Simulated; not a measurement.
# Geometry relaxation of AlHSBr (charge −1)

System: AlHSBr, charge −1, SMILES [S-][AlH][Br].
Method: RKS BHLYP-D4/def2-TZVPD.

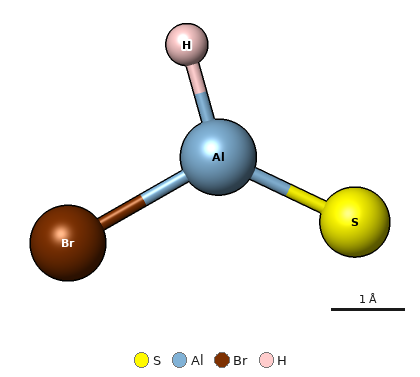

Figure 1. The starting structure (ball-and-stick view, seen on its broad side). Sticks mark near contacts. Bond lengths as drawn: Al–Br 2.39 Å, Al–H 1.61 Å and Al–S 2.09 Å.

**Input**
```yaml
crystal:
  periodic: [false, false, false]
  atoms:
    - { symbol: S, position_ang: [-2.093149, 0.119648, -0.620501] }
    - { symbol: Al, position_ang: [-0.079139, 0.181546, -0.053876] }
    - { symbol: Br, position_ang: [1.211047, -1.71186, 0.641219] }
    - { symbol: H, position_ang: [0.961232, 1.410666, 0.033158] }
total_charge: -1
basis:
  gaussian: { orbitals: def2-TZVPD }
hamiltonian:
  xc: { name: BHLYP }
  dispersion: d4
output:
  forces: true
relax:
  f_tol: 0.003
  max_steps: 120
```

Launch command:
```bash
dft run input.yaml --threads 1 --pin off --max-ram 2560MiB --backend cpu --events-out ev --progress --plain --runs-dir out
```

**Log**
```
The last accepted step is kept in [file] (removed where the run ends without a failure and the disk answers)
Engine: dft, x86_64-unknown-linux-gnu
Functional definition: BHLYP
  parameter a = 0.5
  exchange = (1 - a)*b88_x + a*exact_x
  correlation = lyp_c
1202 factors; their error is unknown
mean field evaluation 1: about -87498.3508 eV, gradient 1.9e1 eV
mean field evaluation 2: about -87498.0824 eV, gradient 2.3e1 eV
mean field evaluation 4: about -87499.4911 eV, gradient 9.1e-1 eV
mean field evaluation 8: about -87500.2136 eV, gradient 6.9e-1 eV
mean field evaluation 16: about -87500.2138 eV, gradient 5.3e-5 eV
mean field -87500.21383809 eV, -3215.5735487747 hartree, gradient 5.3e-5 eV, S^2 0.000000; 0 other end points of the search recorded, 0 dependent functions left out
the calculation of the forces begins
reference -87500.21400314 eV, -3215.5735548403 hartree; 33, 33 occupied and 122, 122 virtual orbitals, 1202 factors
relax step   1: F+E_penalty+E_count = -87500.38829949 eV  Δ(F+E_penalty+E_count) = +0.000e0 eV  max|allowed force component| = 7.334e-1 eV/Å  Δτ_max = 0.0000 Å  (30 SCF iters, accepted)
these checks for a lower state are left out or cut short: starts, cluster_reference, orbital_swaps, neighbouring_geometries, increment
1202 factors; their error is unknown
mean field -87500.23603261 eV, -3215.5743644084 hartree, gradient 1.1e-5 eV, S^2 0.000000; 0 other end points of the search recorded, 0 dependent functions left out
the calculation of the forces begins
reference -87500.23619690 eV, -3215.5743704457 hartree; 33, 33 occupied and 122, 122 virtual orbitals, 1202 factors
relax step   2: F+E_penalty+E_count = -87500.41328752 eV  Δ(F+E_penalty+E_count) = -2.499e-2 eV  max|allowed force component| = 5.666e-2 eV/Å  Δτ_max = 0.0401 Å  (36 SCF iters, accepted)
these checks for a lower state are left out or cut short: starts, cluster_reference, orbital_swaps, neighbouring_geometries, increment
1202 factors; their error is unknown
mean field -87500.23624711 eV, -3215.5743722908 hartree, gradient 1.1e-5 eV, S^2 0.000000; 0 other end points of the search recorded, 0 dependent functions left out
the calculation of the forces begins
reference -87500.23641142 eV, -3215.5743783292 hartree; 33, 33 occupied and 122, 122 virtual orbitals, 1202 factors
relax step   3: F+E_penalty+E_count = -87500.41336433 eV  Δ(F+E_penalty+E_count) = -7.681e-5 eV  max|allowed force component| = 2.562e-3 eV/Å  Δτ_max = 0.0026 Å  (37 SCF iters, accepted)
1202 factors; their error is unknown
mean field evaluation 32: about -87499.5175 eV, gradient 2.5e-4 eV
```

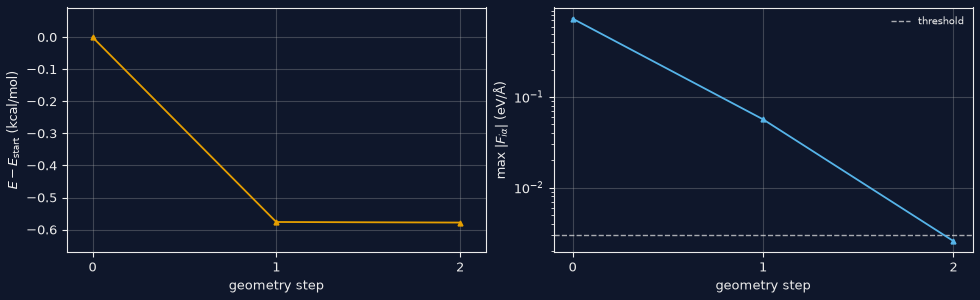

Figure 2. Progress of the relaxation, step by step (the first geometry is step 0 here and step 1 in the log).

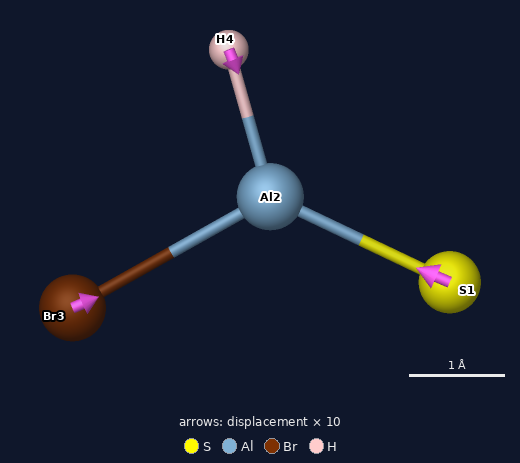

Figure 3. The starting structure with the displacements as pink arrows, magnified 10 times (ball-and-stick view, seen on its broad side). The two geometries are laid on each other by the best rigid fit. Over 2 geometry steps the energy falls by 0.58 kcal/mol. Largest force component: 0.73 eV/Å at the start, 0.0026 eV/Å at the end. S1 moves most after the best rigid fit: 0.039 Å. Largest moves by element: S 0.039 Å, Br 0.030 Å, H 0.028 Å, Al 0.003 Å. Among the contacts that change: S1–Al2 2.093 → 2.057 Å, Al2–Br3 2.394 → 2.362 Å, Al2–H4 1.613 → 1.584 Å. (Atoms are counted from 1 in the order of the input.)

```
mean field -87500.23624711 eV, -3215.5743722908 hartree, gradient 1.1e-5 eV, S^2 0.000000; 1 other end points of the search recorded, 0 dependent functions left out
the calculation of the forces begins
reference -87500.23641142 eV, -3215.5743783292 hartree; 33, 33 occupied and 122, 122 virtual orbitals, 1202 factors
Total energy: -87500.41352864 eV, -3215.5808872671 hartree
Atom 0 at    -2.055833     0.119243    -0.609737 Å, force     0.000325    -0.000935     0.000253 eV/Å
Atom 1 at    -0.077053     0.179867    -0.052986 Å, force     0.002466     0.001071     0.000523 eV/Å
Atom 2 at     1.192087    -1.690129     0.632051 Å, force    -0.001856     0.002425    -0.000949 eV/Å
Atom 3 at     0.940790     1.391019     0.030673 Å, force    -0.000934    -0.002562     0.000172 eV/Å
Dipole moment:     1.048281    -0.483189     0.383476 e Å
```

**Trajectory as extended XYZ (Å, eV, eV/Å), 3 frames, from step=1 to step=3**
```
4
Properties=species:S:1:pos:R:3:forces:R:3 step=1 energy=-87500.38830
S    -2.0931    0.1196   -0.6205    0.7334   0.0181   0.2071
Al   -0.0791    0.1815   -0.0539   -0.3166   0.0269  -0.0953
Br    1.2110   -1.7119    0.6412   -0.1712   0.2405  -0.0904
H     0.9612    1.4107    0.0332   -0.2457  -0.2855  -0.0214
4
Properties=species:S:1:pos:R:3:forces:R:3 step=2 energy=-87500.41329
S    -2.0549    0.1169   -0.6091   -0.0407   0.0039  -0.0123
Al   -0.0780    0.1810   -0.0535    0.0567   0.0104   0.0144
Br    1.1901   -1.6897    0.6314    0.0018   0.0004   0.0004
H     0.9427    1.3918    0.0311   -0.0178  -0.0147  -0.0026
4
Properties=species:S:1:pos:R:3:forces:R:3 step=3 energy=-87500.41336
S    -2.0558    0.1192   -0.6097    0.0003  -0.0009   0.0003
Al   -0.0771    0.1799   -0.0530    0.0025   0.0011   0.0005
Br    1.1921   -1.6901    0.6321   -0.0019   0.0024  -0.0009
H     0.9408    1.3910    0.0307   -0.0009  -0.0026   0.0002
```

**Summary**

| quantity | value |
| --- | --- |
| outcome | converged |
| total energy | −87500.4135 eV |
| mean-field energy | −87500.2364 eV |
| largest force (length of the vector) at the end | 0.003 eV/Å |
| hardware | 1 thread of Intel Xeon (Sapphire Rapids), 64 GiB of memory available, shared host |
| wall time | 25 s |
| peak memory | 0.41 GiB |
